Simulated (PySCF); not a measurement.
# NMR shielding calculation of C₇H₈ClF

The run: NMR shielding calculation of C₇H₈ClF, SMILES F[C@@]12C=C[C@@H](C1)[C@@H](Cl)C2. Method and program: GIAO revPBE/ANO-RCC-VDZP NMR shielding, non-relativistic, IEF-PCM dichloromethane (PySCF 2.14.0).

The geometry comes from this level: GFN2-xTB. It belongs to a series of runs on one base structure; here: solvent dichloromethane; revPBE/ANO-RCC-VDZP; conv 1e-08. Figures and captions count atoms from 1; the log counts them from 0 in places.

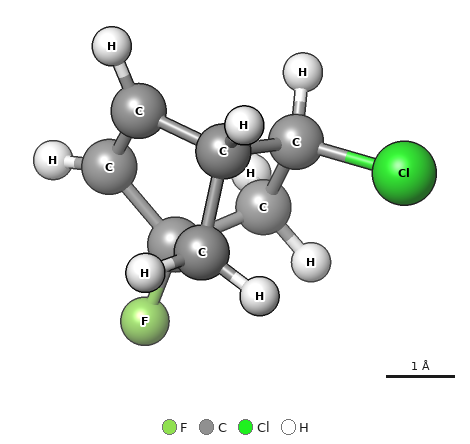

Fig. 1: The input geometry (ball-and-stick view, seen at a tilt). Bond lengths as drawn: C–C 1.33 to 1.55 Å, C–Cl 1.79 Å, C–F 1.37 Å and C–H 1.07 to 1.09 Å.

### Input
```
{"job": {"kind": "nmr", "xc": "revPBE", "basis": "ANO-RCC-VDZP", "solvent": "dichloromethane", "pop": false, "scf": {"conv": 1e-08}}, "charge": 0, "multiplicity": 1}
F     -2.309958    -0.783697    -0.603885
C     -1.083008    -0.251108    -0.325346
C     -0.842449     1.144340    -0.845287
C      0.188115     1.626208    -0.163251
C      0.627532     0.563637     0.816126
C     -0.718172    -0.088949     1.154054
C      1.276176    -0.539951    -0.054143
Cl     2.047762    -1.771582     0.982297
C      0.090309    -1.119790    -0.837662
H     -1.394260     1.580318    -1.655122
H      0.689234     2.566952    -0.291576
H      1.248565     0.893582     1.643780
H     -0.627834    -1.034049     1.684927
H     -1.396024     0.576809     1.683572
H      2.067352    -0.151314    -0.695631
H     -0.089492    -2.164448    -0.587337
H      0.219154    -1.034929    -1.915426
```

The first line tells a small driver script what to run in PySCF; the rest is the geometry in Å.

Machine: 1 CPU thread, shared host.

Launched with:
```bash
OMP_NUM_THREADS=1 python <driver script> task.json out
```

### Output
```
final grid: 144784 points
cycle   1  E = -831.0379895456  dE =  1.176e+00  |g| = 6.115e-01  |ddm| = 5.857e+00
cycle   2  E = -830.9384362885  dE =  9.955e-02  |g| = 9.390e-01  |ddm| = 1.391e+00
cycle   3  E = -831.1235269262  dE = -1.851e-01  |g| = 1.060e-01  |ddm| = 8.639e-01
cycle   4  E = -831.1253535114  dE = -1.827e-03  |g| = 5.177e-02  |ddm| = 1.328e-01
cycle   5  E = -831.1258975423  dE = -5.440e-04  |g| = 1.356e-02  |ddm| = 5.909e-02
cycle   6  E = -831.1259343146  dE = -3.677e-05  |g| = 7.198e-03  |ddm| = 2.185e-02
cycle   7  E = -831.1259472124  dE = -1.290e-05  |g| = 1.756e-03  |ddm| = 8.711e-03
cycle   8  E = -831.1259479803  dE = -7.679e-07  |g| = 3.522e-04  |ddm| = 2.088e-03
cycle   9  E = -831.1259480073  dE = -2.701e-08  |g| = 1.401e-04  |ddm| = 4.879e-04
cycle  10  E = -831.1259480120  dE = -4.694e-09  |g| = 3.131e-05  |ddm| = 1.609e-04
converged SCF energy = -831.1259480120

GIAO shielding tensors (ppm)
atom      isotropic    diamagn.    paramagn.     s11        s22        s33       span
  0 F      379.443     467.300     -87.857    362.796    384.160    391.372     28.576
  1 C       76.762     245.945    -169.183     39.681     54.820    135.786     96.105
  2 C       45.452     250.996    -205.545    -50.271     38.524    148.102    198.373
  3 C       54.586     249.714    -195.128    -42.970     46.885    159.843    202.813
  4 C      133.402     245.439    -112.037    120.185    136.737    143.284     23.099
  5 C      132.910     244.539    -111.629    103.346    144.419    150.966     47.620
  6 C      122.289     241.113    -118.824     95.691    119.617    151.560     55.869
  7 Cl     787.631    1157.540    -369.909    602.343    666.962   1093.589    491.246
  8 C      142.317     242.740    -100.423    121.613    145.770    159.568     37.955
  9 H       24.826      31.625      -6.799     23.800     24.745     25.932      2.133
 10 H       25.118      31.395      -6.277     24.123     25.311     25.921      1.798
 11 H       28.787      31.019      -2.232     24.587     27.787     33.987      9.400
 12 H       29.236      31.518      -2.281     24.604     29.343     33.762      9.159
 13 H       29.745      30.791      -1.046     27.078     27.460     34.696      7.618
 14 H       27.662      30.168      -2.507     22.114     27.899     32.971     10.857
 15 H       29.691      30.601      -0.910     25.630     29.995     33.449      7.819
 16 H       29.473      30.690      -1.217     25.945     27.597     34.877      8.933
```

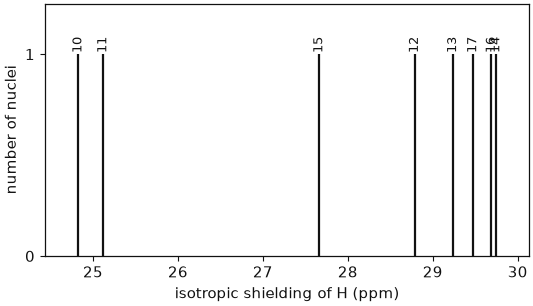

Fig. 2: Isotropic shieldings of the hydrogen nuclei in this fixed geometry, labelled by atom number; shielding grows to the right, so chemical shift grows to the left. The least shielded is H10 (24.8 ppm), the most shielded H14 (29.7 ppm).

### Summary

```json
{"quantity": "outcome", "value": "converged"}
{"quantity": "total energy", "value": "−831.125948 hartree"}
{"quantity": "HOMO", "value": "−6.04 eV"}
{"quantity": "LUMO", "value": "−0.97 eV"}
{"quantity": "dipole moment", "value": "2.68 D"}
{"quantity": "isotropic shielding, F", "value": "379.4 ppm"}
{"quantity": "isotropic shielding, C", "value": "45.5 to 142.3 ppm"}
{"quantity": "isotropic shielding, Cl", "value": "787.6 ppm"}
{"quantity": "isotropic shielding, H", "value": "24.8 to 29.7 ppm"}
{"quantity": "wall time", "value": "51 s"}
{"quantity": "peak memory", "value": "0.89 GiB"}
```

Settings chosen away from the usual ones: solvent dichloromethane; revPBE/ANO-RCC-VDZP; conv 1e-08.

Hardware: one thread of Arm Neoverse V1. The machine was shared with other jobs.
